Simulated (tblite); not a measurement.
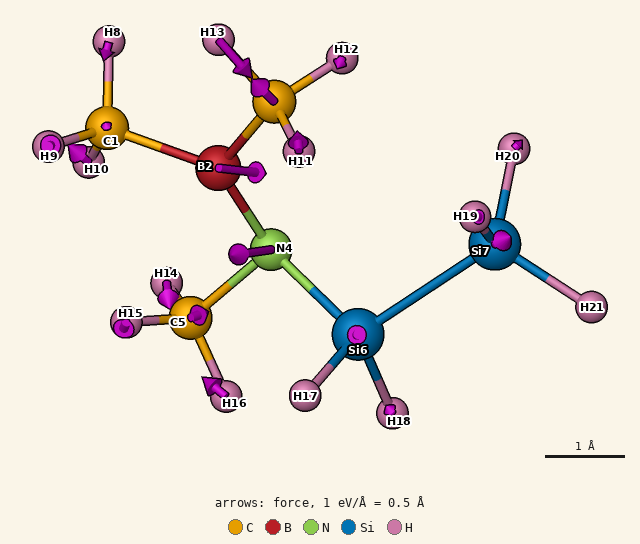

Starting geometry of C3H14BNSi2 with the computed forces as purple arrows. Style: ball-and-stick. Shown at a tilt.

Method: tblite, GFN2-xTB geometry optimisation, gas phase. 

Is this structure relaxed? If not, where do the atoms go?

It isn't relaxed: the largest force vector, on the N atom, is 2.76 eV/Å. The final displacements have little in common with the starting forces (cosine between the two patterns 0.19). The atom that moves furthest after the best rigid fit is an H atom (0.93 Å). By element the largest moves are H 0.93 Å, N 0.70 Å, Si 0.49 Å, C 0.42 Å, B 0.21 Å. Near-neighbour distances that change, for instance: B–N 1.503 → 1.409 Å, Si–Si 2.242 → 2.309 Å, C–H 1.142 → 1.088 Å, C–H 1.124 → 1.093 Å. Bond angles that change, for instance: C–N–Si 106.1° → 118.1°, B–N–C 109.1° → 118.7°, B–N–Si 114.8° → 123.1°. Among other motions, groups turn about B–C by about 45°, B–C by about 25°. The energy falls by 98.3 kJ/mol in 180 geometry steps. The run took 2.5 s on 1 thread of Arm Neoverse N1, on a shared host.
